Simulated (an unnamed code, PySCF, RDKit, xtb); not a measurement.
# C5H12N2: ranking a sample of isomers, part 2 of 2

A sample of isomers of C5H12N2 is drawn. Aim: find which of them has the lowest free energy at 298.15 K, then its properties. The sample is small against all isomers, and the most stable one of this formula need not be in it.

xtb, the unnamed code and PySCF; isolated molecules. Earlier steps stand in the parts before.

### 10 c730b at MP2/def2-TZVPP

input.yaml

```yaml
crystal:
  periodic: [false, false, false]
  atoms:
    - symbol: C
      position_ang: [0.289932, -1.723523, 1.702136]
    - symbol: C
      position_ang: [0.321872, -0.206226, 1.475805]
    - symbol: C
      position_ang: [1.450276, 0.197966, 0.518822]
    - symbol: C
      position_ang: [1.371190, -0.613074, -0.785329]
    - symbol: C
      position_ang: [0.245671, -2.444931, 0.340679]
    - symbol: "N"
      position_ang: [-0.880442, -2.090172, 2.491689]
    - symbol: "N"
      position_ang: [1.306029, -2.056641, -0.579350]
    - symbol: H
      position_ang: [-0.868603, -1.609158, 3.392036]
    - symbol: H
      position_ang: [-0.869680, -3.088834, 2.703988]
    - symbol: H
      position_ang: [1.253310, -2.007981, 2.188660]
    - symbol: H
      position_ang: [0.423457, 0.318889, 2.442668]
    - symbol: H
      position_ang: [-0.656279, 0.092630, 1.057484]
    - symbol: H
      position_ang: [1.404441, 1.279250, 0.301720]
    - symbol: H
      position_ang: [2.430016, 0.015622, 0.998762]
    - symbol: H
      position_ang: [2.229707, -0.386353, -1.439048]
    - symbol: H
      position_ang: [0.465170, -0.309474, -1.342895]
    - symbol: H
      position_ang: [2.205250, -2.398566, -0.239781]
    - symbol: H
      position_ang: [0.282160, -3.538731, 0.488891]
    - symbol: H
      position_ang: [-0.732430, -2.223442, -0.124143]
basis:
  gaussian: {orbitals: def2-TZVPP}
correlation: {method: mp2, frozen_orbitals: {"N": 1, H: 0, C: 1}}
```

Command:

```bash
$ dft run input.yaml --threads 4 --pin off --max-ram 7830MiB --events-out events.jsonl --progress --plain --runs-dir runs
```

What it wrote, cut to the lines that bear on the results:

```text
Warning: RAYON_NUM_THREADS=4 ignored (pool sized by the plan → 4); use --threads N
Functional definition: HF
  name "HF"
[...]
2266 factors; integrals over basis functions are off by at most 1.1e-3 eV
[...]
mean field -8308.46053414 eV, -305.3302929529 hartree, gradient 1.8e-6 eV, S^2 0.000000; 0 other end points of the search recorded, 0 dependent functions left out
7 core orbitals not correlated: weight in the atoms' cores, before any rotation towards them, 1.000 or more for the frozen orbitals, at most 0.000 for the correlated occupied ones
reference -8308.46053414 eV, -305.3302929529 hartree; 21, 21 occupied and 357, 357 virtual orbitals, 2266 factors
second order -34.97915880 eV of doubles, -0.00000000 eV of singles
Total energy: -8343.43969294 eV, -306.6157533290 hartree
```

Wall time 13 s (4 threads of Arm Neoverse V1, shared host); peak memory 1.7 GiB.

### 11 c085a at CCSD(T)/def2-SVP

input.yaml

```yaml
crystal:
  periodic: [false, false, false]
  atoms:
    - {symbol: C, position_ang: [-0.391328, -2.048160, 2.140175]}
    - {symbol: C, position_ang: [0.621164, -1.112127, 1.469718]}
    - {symbol: C, position_ang: [-0.060220, -0.321858, 0.288290]}
    - {symbol: C, position_ang: [0.535303, -0.916524, -1.006895]}
    - {symbol: C, position_ang: [1.696998, -1.935286, 0.720133]}
    - {symbol: N, position_ang: [1.253649, -0.302433, 2.508732]}
    - {symbol: "N", position_ang: [1.074222, -2.199608, -0.564979]}
    - {symbol: H, position_ang: [-0.795090, -2.758556, 1.404087]}
    - {symbol: H, position_ang: [-1.234820, -1.477445, 2.565727]}
    - {symbol: H, position_ang: [0.089300, -2.608873, 2.956543]}
    - {symbol: H, position_ang: [0.547502, 0.215279, 3.033554]}
    - {symbol: H, position_ang: [1.872175, 0.395869, 2.093693]}
    - {symbol: H, position_ang: [-1.154687, -0.437000, 0.317539]}
    - {symbol: H, position_ang: [0.155505, 0.754081, 0.374592]}
    - {symbol: H, position_ang: [-0.211903, -1.052853, -1.805712]}
    - {symbol: H, position_ang: [1.319744, -0.234764, -1.406054]}
    - {symbol: H, position_ang: [1.703758, -2.626550, -1.241118]}
    - {symbol: H, position_ang: [1.957267, -2.864990, 1.250220]}
    - {symbol: H, position_ang: [2.626178, -1.322071, 0.646825]}
basis:
  gaussian:
    orbitals: def2-SVP
correlation:
  method: ccsd_t
  frozen_orbitals: {"N": 1, H: 0, C: 1}
```

Command:

```bash
$ dft run input.yaml --threads 4 --pin off --max-ram 7830MiB --events-out events.jsonl --progress --plain --runs-dir runs
```

What it wrote, cut to the lines that bear on the results:

```text
Warning: RAYON_NUM_THREADS=4 ignored (pool sized by the plan → 4); use --threads N
[... 2 set-up lines as earlier in the session ...]
[...]
1644 factors; integrals over basis functions are off by at most 1.5e-3 eV
[...]
mean field -8299.05990678 eV, -304.9848262693 hartree, gradient 2.0e-6 eV, S^2 0.000000; 0 other end points of the search recorded, 0 dependent functions left out
7 core orbitals not correlated: weight in the atoms' cores, before any rotation towards them, 1.000 or more for the frozen orbitals, at most 0.000 for the correlated occupied ones
reference -8299.05990678 eV, -304.9848262693 hartree; 21, 21 occupied and 130, 130 virtual orbitals, 1644 factors
second order -28.55371141 eV of doubles, -0.00000000 eV of singles
cycle   1  -29.74471704 eV  change    -1.2e0 eV  update   1.0e-1
[...]
cycle   8  -30.60102903 eV  change    3.0e-5 eV  update   5.1e-5
perturbative correction -0.96647453 eV, -0.0355172837 hartree
Total energy: -8330.62741034 eV, -306.1449106278 hartree
```

Run time: 53 s. Hardware: 4 threads of Arm Neoverse V1, shared host; peak memory 1.8 GiB.

### 12 Free energies and the winner

Energies in kcal/mol from c730b; G adds the thermal terms to the CCSD(T)/def2-SVP + MP2/def2-TZVPP - MP2/def2-SVP energy. The columns left of the relaxed level are at the tight-binding geometries.

| label | SMILES | spin | GFN2-xTB | HF/STO-3G | r2SCAN-D4/def2-SVP | B3LYP/def2-SVP | HF/def2-SVP | MP2/def2-SVP | CCSD(T)/def2-SVP + MP2/def2-TZVPP - MP2/def2-SVP | G | share at equilibrium | T1 |
| --- | --- | --- | --- | --- | --- | --- | --- | --- | --- | --- | --- | --- |
| c730b | N[C@@H]1CCCNC1 | singlet | 0.0 | 0.0 | 0.0 | 0.0 | 0.0 | 0.0 | 0.0 | 0.0 | 89.0 % | 0.008 |
| c085a | C[C@]1(N)CCNC1 | singlet | 1.9 | 3.6 | 4.2 | 4.8 | 4.5 | 3.1 | 2.7 | 1.2 | 11.0 % | 0.008 |
| c781b | CC[C@H](N)/C=N/C | singlet | 18.4 | 36.1 | 14.1 | 9.5 | 10.4 | 12.6 | 11.8 | 6.3 | < 0.1 % | 0.010 |

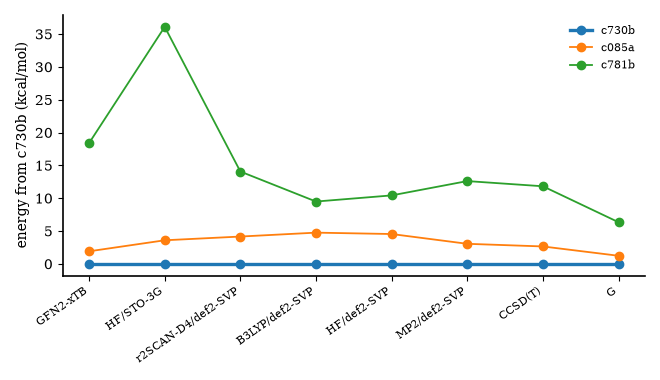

The finalists at each level, measured from c730b.

Lowest found: c730b, `N[C@@H]1CCCNC1`, a singlet. Some bond lengths: C1–C2 1.534 Å, C2–C3 1.534 Å, C3–C4 1.538 Å, C1–C5 1.541 Å, C1–N6 1.459 Å, C4–N7 1.460 Å, C5–N7 1.457 Å, N6–H8 1.021 Å, N6–H9 1.021 Å, C1–H10 1.116 Å, C2–H11 1.105 Å, C2–H12 1.105 Å, C3–H13 1.104 Å, C3–H14 1.106 Å, C4–H15 1.103 Å, C4–H16 1.106 Å. Some angles: C1–C2–C3 111.6°, C2–C1–C5 109.5°, C2–C1–N6 110.2°, C5–C1–N6 109.7°, C2–C3–C4 110.6°, C3–C4–N7 113.8°, C1–C5–N7 114.3°, C4–N7–C5 112.7°, C1–C2–H11 110.0°, C1–C2–H12 107.7°.

```xyz
19

C     0.2899   -1.7235    1.7021
C     0.3219   -0.2062    1.4758
C     1.4503    0.1980    0.5188
C     1.3712   -0.6131   -0.7853
C     0.2457   -2.4449    0.3407
N    -0.8804   -2.0902    2.4917
N     1.3060   -2.0566   -0.5794
H    -0.8686   -1.6092    3.3920
H    -0.8697   -3.0888    2.7040
H     1.2533   -2.0080    2.1887
H     0.4235    0.3189    2.4427
H    -0.6563    0.0926    1.0575
H     1.4044    1.2792    0.3017
H     2.4300    0.0156    0.9988
H     2.2297   -0.3864   -1.4390
H     0.4652   -0.3095   -1.3429
H     2.2052   -2.3986   -0.2398
H     0.2822   -3.5387    0.4889
H    -0.7324   -2.2234   -0.1241
```

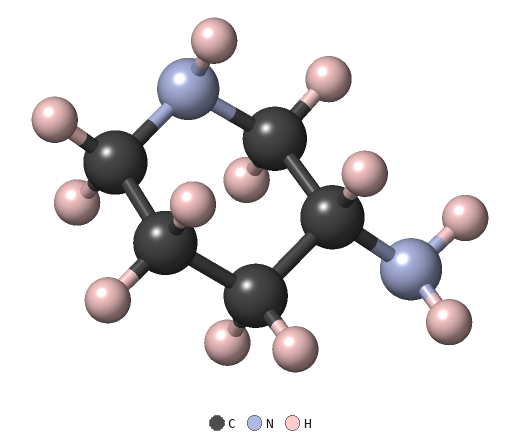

The lowest structure found, seen from a chosen angle (carbon dark grey, nitrogen light blue, hydrogen pink).

### 13 Density, orbitals and dipole (PBE0/def2-SVPD)

input.yaml

```yaml
crystal:
  periodic: [false, false, false]
  atoms:
    - {symbol: C, position_ang: [0.289932, -1.723523, 1.702136]}
    - {symbol: C, position_ang: [0.321872, -0.206226, 1.475805]}
    - {symbol: C, position_ang: [1.450276, 0.197966, 0.518822]}
    - {symbol: C, position_ang: [1.371190, -0.613074, -0.785329]}
    - {symbol: C, position_ang: [0.245671, -2.444931, 0.340679]}
    - {symbol: N, position_ang: [-0.880442, -2.090172, 2.491689]}
    - {symbol: "N", position_ang: [1.306029, -2.056641, -0.579350]}
    - {symbol: H, position_ang: [-0.868603, -1.609158, 3.392036]}
    - {symbol: H, position_ang: [-0.869680, -3.088834, 2.703988]}
    - {symbol: H, position_ang: [1.253310, -2.007981, 2.188660]}
    - {symbol: H, position_ang: [0.423457, 0.318889, 2.442668]}
    - {symbol: H, position_ang: [-0.656279, 0.092630, 1.057484]}
    - {symbol: H, position_ang: [1.404441, 1.279250, 0.301720]}
    - {symbol: H, position_ang: [2.430016, 0.015622, 0.998762]}
    - {symbol: H, position_ang: [2.229707, -0.386353, -1.439048]}
    - {symbol: H, position_ang: [0.465170, -0.309474, -1.342895]}
    - {symbol: H, position_ang: [2.205250, -2.398566, -0.239781]}
    - {symbol: H, position_ang: [0.282160, -3.538731, 0.488891]}
    - {symbol: H, position_ang: [-0.732430, -2.223442, -0.124143]}
basis:
  gaussian: {orbitals: def2-SVPD}
hamiltonian: {xc: pbe0}
output: {forces: true, orbitals: {seedname: orbitals}}
```

Command:

```bash
$ dft run input.yaml --threads 4 --pin off --max-ram 7830MiB --events-out events.jsonl --progress --plain --runs-dir runs
```

What it wrote, cut to the lines that bear on the results:

```text
Warning: RAYON_NUM_THREADS=4 ignored (pool sized by the plan → 4); use --threads N
Functional definition: PBE0
  name "PBE0"
[...]
1963 factors; their error is unknown
[...]
mean field -8345.62618338 eV, -306.6961053706 hartree, gradient 1.4e-5 eV, S^2 0.000000; 0 other end points of the search recorded, 0 dependent functions left out
[...]
reference -8345.62622187 eV, -306.6961067851 hartree; 28, 28 occupied and 208, 208 virtual orbitals, 1963 factors
[...]
Atom 14 at     2.229707    -0.386353    -1.439048 Å, force    -0.071529    -0.044174     0.070255 eV/Å
Atom 15 at     0.465170    -0.309474    -1.342895 Å, force     0.055383    -0.051982     0.043719 eV/Å
Atom 16 at     2.205250    -2.398566    -0.239781 Å, force    -0.144531     0.036955    -0.082307 eV/Å
Atom 17 at     0.282160    -3.538731     0.488891 Å, force     0.015741     0.107989    -0.023189 eV/Å
Atom 18 at    -0.732430    -2.223442    -0.124143 Å, force     0.076436    -0.003337     0.004382 eV/Å
Dipole moment:     0.265290     0.037724     0.339429 e Å
```

It took 7.8 s on 4 threads of Arm Neoverse V1, shared host; peak memory 0.84 GiB.

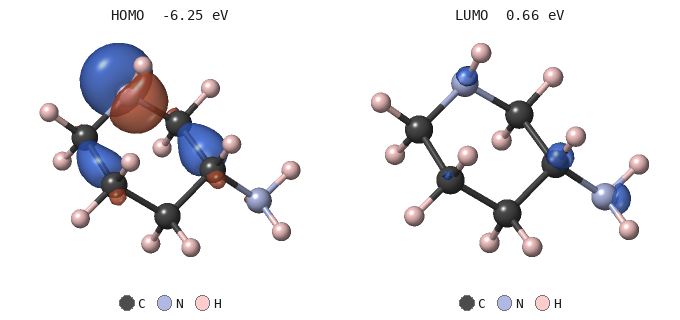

Frontier orbitals of this run, surfaces at ±0.2 Å^-3/2.

### 14 Electronic excitations (TD-PBE0/def2-SVPD)

An in-house driver calls PySCF's response routines at TD-PBE0/def2-SVPD; it has no typed input.

What it wrote:

```text
coarse grid: 15000 points
cycle   1  E = -306.6086145656  dE =  6.369e-01  |g| = 4.317e-01  |ddm| = 6.568e+00
cycle   2  E = -306.5906989893  dE =  1.792e-02  |g| = 5.319e-01  |ddm| = 4.347e+00
cycle   3  E = -306.6583090010  dE = -6.761e-02  |g| = 4.681e-02  |ddm| = 2.458e+00
cycle   4  E = -306.6587291774  dE = -4.202e-04  |g| = 1.580e-02  |ddm| = 1.596e-01
cycle   5  E = -306.6587776005  dE = -4.842e-05  |g| = 7.081e-03  |ddm| = 4.597e-02
cycle   6  E = -306.6587894293  dE = -1.183e-05  |g| = 7.792e-04  |ddm| = 2.807e-02
cycle   7  E = -306.6587895526  dE = -1.234e-07  |g| = 3.242e-04  |ddm| = 3.295e-03
final grid: 142488 points
cycle   8  E = -306.6961675731  dE = -4.865e-05  |g| = 8.627e-03  |ddm| = 1.783e-01
cycle   9  E = -306.6961564531  dE =  1.112e-05  |g| = 1.102e-02  |ddm| = 5.869e-02
cycle  10  E = -306.6961868198  dE = -3.037e-05  |g| = 5.252e-04  |ddm| = 2.991e-02
cycle  11  E = -306.6961868791  dE = -5.936e-08  |g| = 1.677e-04  |ddm| = 2.076e-03
cycle  12  E = -306.6961868844  dE = -5.264e-09  |g| = 7.528e-05  |ddm| = 5.755e-04
cycle  13  E = -306.6961868856  dE = -1.243e-09  |g| = 1.099e-05  |ddm| = 3.570e-04
cycle  14  E = -306.6961868856  dE = -2.649e-11  |g| = 3.528e-06  |ddm| = 4.067e-05
converged SCF energy = -306.6961868856

Static polarisability (au): isotropic 76.731, principal 68.195 76.535 85.464

Singlet excitations
state   eV       nm        f      main configurations
  1   5.7520    215.5   0.00690   H->L 0.87
  2   6.2507    198.4   0.01239   H->L+1 0.65, H-1->L 0.22
  3   6.3973    193.8   0.02239   H-1->L 0.49, H->L+1 0.26, H-1->L+1 0.13
  4   6.5009    190.7   0.01795   H->L+2 0.81
  5   6.6521    186.4   0.01492   H->L+3 0.91
  6   7.0313    176.3   0.02000   H-1->L+1 0.59, H-1->L 0.21, H-1->L+2 0.12
  7   7.2125    171.9   0.01173   H->L+4 0.74, H-1->L+2 0.20
  8   7.2517    171.0   0.00601   H-1->L+2 0.54, H->L+4 0.19, H-1->L+1 0.12

Triplet excitations (Tamm-Dancoff, eV): 5.5697 6.0205 6.2590
```

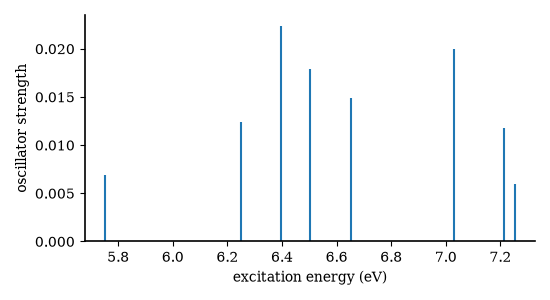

Vertical excitations as sticks.

The roots found:

| excited state | energy (eV) | strength |
| --- | --- | --- |
| 1 | 5.752 | 0.0069 |
| 2 | 6.251 | 0.0124 |
| 3 | 6.397 | 0.0224 |
| 4 | 6.501 | 0.0180 |
| 5 | 6.652 | 0.0149 |
| 6 | 7.031 | 0.0200 |
| 7 | 7.213 | 0.0117 |
| 8 | 7.252 | 0.0060 |

### 15 NMR shieldings (GIAO PBE0/pcSseg-1)

An in-house driver calls PySCF's response routines at GIAO PBE0/pcSseg-1; it has no typed input.

What it wrote:

```text
coarse grid: 15000 points
cycle   1  E = -306.7607456578  dE =  7.083e-01  |g| = 4.528e-01  |ddm| = 3.743e+00
cycle   2  E = -306.7491082260  dE =  1.164e-02  |g| = 5.256e-01  |ddm| = 9.693e-01
cycle   3  E = -306.8124297179  dE = -6.332e-02  |g| = 4.673e-02  |ddm| = 5.213e-01
cycle   4  E = -306.8128224324  dE = -3.927e-04  |g| = 1.246e-02  |ddm| = 4.452e-02
cycle   5  E = -306.8128464244  dE = -2.399e-05  |g| = 7.107e-03  |ddm| = 1.630e-02
cycle   6  E = -306.8128575702  dE = -1.115e-05  |g| = 7.302e-04  |ddm| = 6.250e-03
cycle   7  E = -306.8128576682  dE = -9.802e-08  |g| = 3.078e-04  |ddm| = 9.251e-04
final grid: 142488 points
cycle   8  E = -306.8514005034  dE = -4.137e-05  |g| = 9.040e-03  |ddm| = 3.085e-02
cycle   9  E = -306.8513904560  dE =  1.005e-05  |g| = 1.124e-02  |ddm| = 1.844e-02
cycle  10  E = -306.8514210625  dE = -3.061e-05  |g| = 4.479e-04  |ddm| = 1.011e-02
cycle  11  E = -306.8514211020  dE = -3.946e-08  |g| = 1.328e-04  |ddm| = 5.770e-04
cycle  12  E = -306.8514211050  dE = -3.000e-09  |g| = 6.597e-05  |ddm| = 1.559e-04
cycle  13  E = -306.8514211059  dE = -8.894e-10  |g| = 9.025e-06  |ddm| = 6.114e-05
converged SCF energy = -306.8514211059

GIAO shielding tensors (ppm)
atom      isotropic    diamagn.    paramagn.     s11        s22        s33       span
  0 C      130.758     247.815    -117.057    110.920    125.390    155.963     45.044
  1 C      148.418     246.386     -97.968    138.094    146.878    160.283     22.189
  2 C      154.389     248.131     -93.742    142.199    158.091    162.876     20.677
  3 C      135.876     244.805    -108.929    120.006    132.779    154.842     34.836
  4 C      127.543     243.611    -116.069    104.908    126.488    151.232     46.324
  5 N      214.572     309.956     -95.384    171.865    224.247    247.605     75.740
  6 N      214.621     317.895    -103.273    186.613    203.780    253.471     66.859
  7 H       30.959      29.164       1.795     24.086     28.513     40.279     16.193
  8 H       30.867      28.201       2.666     23.677     28.220     40.703     17.026
  9 H       28.897      31.942      -3.044     24.292     29.614     32.786      8.494
 10 H       29.652      31.240      -1.589     24.950     28.629     35.375     10.425
 11 H       30.056      30.952      -0.896     26.931     28.932     34.304      7.373
 12 H       29.859      31.177      -1.318     25.444     27.435     36.697     11.253
 13 H       30.156      31.228      -1.072     26.468     28.309     35.691      9.223
 14 H       28.490      29.327      -0.837     23.477     27.266     34.727     11.251
 15 H       28.856      30.257      -1.401     24.125     27.836     34.606     10.482
 16 H       31.249      31.243       0.006     23.941     29.762     40.042     16.101
 17 H       28.521      28.863      -0.342     23.507     28.649     33.407      9.901
 18 H       28.989      28.773       0.216     25.031     28.809     33.126      8.095
```

Isotropic shieldings, averaged over atoms that the bond graph makes equivalent (absolute, not shifts):

| atoms | shielding (ppm) |
| --- | --- |
| C1 | 130.8 |
| C2 | 148.4 |
| C3 | 154.4 |
| C4 | 135.9 |
| C5 | 127.5 |
| N6 | 214.6 |
| N7 | 214.6 |
| H8, H9 | 30.91 |
| H10 | 28.90 |
| H11, H12 | 29.85 |
| H13, H14 | 30.01 |
| H15, H16 | 28.67 |
| H17 | 31.25 |
| H18, H19 | 28.75 |

### 16 The cation at the same geometry (PBE0/def2-SVPD)

input.yaml, as its differences from that of step 13:

```diff
@@ -23,4 +23,9 @@
 basis:
-  gaussian: {orbitals: def2-SVPD}
-hamiltonian: {xc: pbe0}
-output: {forces: true, orbitals: {seedname: orbitals}}
+  gaussian:
+    orbitals: def2-SVPD
+hamiltonian:
+  xc: {name: PBE0}
+magnetization:
+  spin_polarized: true
+  initial_magnetization: 1
+total_charge: 1
```

Command:

```bash
$ dft run input.yaml --threads 4 --pin off --max-ram 7830MiB --events-out events.jsonl --progress --plain --runs-dir runs
```

What it wrote, cut to the lines that bear on the results:

```text
Warning: RAYON_NUM_THREADS=4 ignored (pool sized by the plan → 4); use --threads N
[... 2 set-up lines as earlier in the session ...]
[...]
1963 factors; their error is unknown
[...]
mean field -8337.39450865 eV, -306.3935969041 hartree, gradient 2.1e-5 eV, S^2 0.755112; 3 other end points of the search recorded, 0 dependent functions left out
reference -8337.39454516 eV, -306.3935982456 hartree; 28, 27 occupied and 208, 209 virtual orbitals, 1963 factors
Total energy: -8337.39454516 eV, -306.3935982456 hartree
```

Wall time 15 s (4 threads of Arm Neoverse V1, shared host); peak memory 1 GiB.

Difference from the parent: 8.23 eV.

### 17 The anion at the same geometry (PBE0/def2-SVPD)

input.yaml, as its differences from that of step 16:

```diff
@@ -8,3 +8,3 @@
     - {symbol: C, position_ang: [0.245671, -2.444931, 0.340679]}
-    - {symbol: N, position_ang: [-0.880442, -2.090172, 2.491689]}
+    - {symbol: "N", position_ang: [-0.880442, -2.090172, 2.491689]}
     - {symbol: "N", position_ang: [1.306029, -2.056641, -0.579350]}
@@ -25,4 +25,2 @@
     orbitals: def2-SVPD
-hamiltonian:
-  xc: {name: PBE0}
 magnetization:
@@ -30,2 +28,6 @@
   initial_magnetization: 1
-total_charge: 1
+scf:
+  lower_state_search: off
+total_charge: -1
+hamiltonian:
+  xc: pbe0
```

Command:

```bash
$ dft run input.yaml --threads 4 --pin off --max-ram 7830MiB --events-out events.jsonl --progress --plain --runs-dir runs
```

What it wrote, cut to the lines that bear on the results:

```text
Warning: RAYON_NUM_THREADS=4 ignored (pool sized by the plan → 4); use --threads N
[... 2 set-up lines as earlier in the session ...]
[...]
1963 factors; their error is unknown
[...]
mean field -8343.85103699 eV, -306.6308699439 hartree, gradient 5.5e-6 eV, S^2 0.750473; 0 other end points of the search recorded, 0 dependent functions left out
reference -8343.85107949 eV, -306.6308715059 hartree; 29, 28 occupied and 207, 208 virtual orbitals, 1963 factors
Total energy: -8343.85107949 eV, -306.6308715059 hartree
Checks for a lower state left out: stability, starts, cluster_reference, orbital_swaps, neighbouring_geometries, increment
```

Wall time 8.7 s (4 threads of Arm Neoverse V1, shared host); peak memory 0.92 GiB.

Parent less the species with the added electron: -1.78 eV. The extra electron isn't bound at this geometry, so the number measures the basis, not the molecule.

### 18 The triplet at the same geometry (PBE0/def2-SVPD)

input.yaml, as its differences from that of step 17:

```diff
@@ -1 +1,4 @@
+basis:
+  gaussian:
+    orbitals: def2-SVPD
 crystal:
@@ -8,3 +11,3 @@
     - {symbol: C, position_ang: [0.245671, -2.444931, 0.340679]}
-    - {symbol: "N", position_ang: [-0.880442, -2.090172, 2.491689]}
+    - {symbol: N, position_ang: [-0.880442, -2.090172, 2.491689]}
     - {symbol: "N", position_ang: [1.306029, -2.056641, -0.579350]}
@@ -22,12 +25,6 @@
     - {symbol: H, position_ang: [-0.732430, -2.223442, -0.124143]}
-basis:
-  gaussian:
-    orbitals: def2-SVPD
+hamiltonian:
+  xc: {name: PBE0}
 magnetization:
   spin_polarized: true
-  initial_magnetization: 1
-scf:
-  lower_state_search: off
-total_charge: -1
-hamiltonian:
-  xc: pbe0
+  initial_magnetization: 2
```

Command:

```bash
$ dft run input.yaml --threads 4 --pin off --max-ram 7830MiB --events-out events.jsonl --progress --plain --runs-dir runs
```

What it wrote, cut to the lines that bear on the results:

```text
Warning: RAYON_NUM_THREADS=4 ignored (pool sized by the plan → 4); use --threads N
[... 2 set-up lines as earlier in the session ...]
[...]
1963 factors; their error is unknown
[...]
mean field -8340.01159798 eV, -306.4897731630 hartree, gradient 2.2e-5 eV, S^2 2.005178; 4 other end points of the search recorded, 0 dependent functions left out
reference -8340.01164318 eV, -306.4897748240 hartree; 29, 27 occupied and 207, 209 virtual orbitals, 1963 factors
Total energy: -8340.01164318 eV, -306.4897748240 hartree
```

Wall time 18 s (4 threads of Arm Neoverse V1, shared host); peak memory 1.1 GiB.

It lies 5.61 eV above the singlet.

### 19 What came out

This closing draws on all 2 parts.

| quantity | value |
| --- | --- |
| lowest structure found | N[C@@H]1CCCNC1, singlet |
| next finalist | C[C@]1(N)CCNC1, singlet, 1.2 kcal/mol higher in G |
| share at equilibrium, among the finalists | 89.0 % |
| funnel | 52 starts, 50 minima at GFN2-xTB, 18 screening runs, 4 relaxed, 3 ranked |
| dipole moment (PBE0/def2-SVPD) | 2.08 D |
| HOMO energy (PBE0/def2-SVPD) | -6.25 eV |
| LUMO energy (PBE0/def2-SVPD) | 0.66 eV |
| HOMO–LUMO gap (PBE0/def2-SVPD) | 6.92 eV |
| lowest excitation (TD-PBE0/def2-SVPD) | 5.75 eV (f = 0.007) |
| strongest of the states computed, same level | 6.40 eV (f = 0.022) |
| lowest triplet excitation, same level, Tamm-Dancoff | 5.57 eV |
| vertical ionisation energy | 8.23 eV |
| vertical electron affinity | -1.78 eV (unbound: the value depends on the basis) |
| vertical triplet less singlet | +5.61 eV |

The lowest structure found is `N[C@@H]1CCCNC1`. Its margin of 1.2 kcal/mol is inside the likely error of CCSD(T)/def2-SVP + MP2/def2-TZVPP - MP2/def2-SVP with harmonic terms (about 1.5 kcal/mol), so the order of the first two is not settled. GFN2-xTB, HF/STO-3G, r2SCAN-D4/def2-SVP, B3LYP/def2-SVP, HF/def2-SVP and MP2/def2-SVP already put its bonding pattern lowest among the structures in one piece. 19 minima inside the window were never screened. Lowest found is not proven lowest: the search is finite, and each finalist counts with one conformer. Only 14 drawn patterns were tried, so whole families of isomers are missing, and the result ranks this sample alone. The lowest isomer need not be the one that is made and kept in a bottle, which depends on barriers.
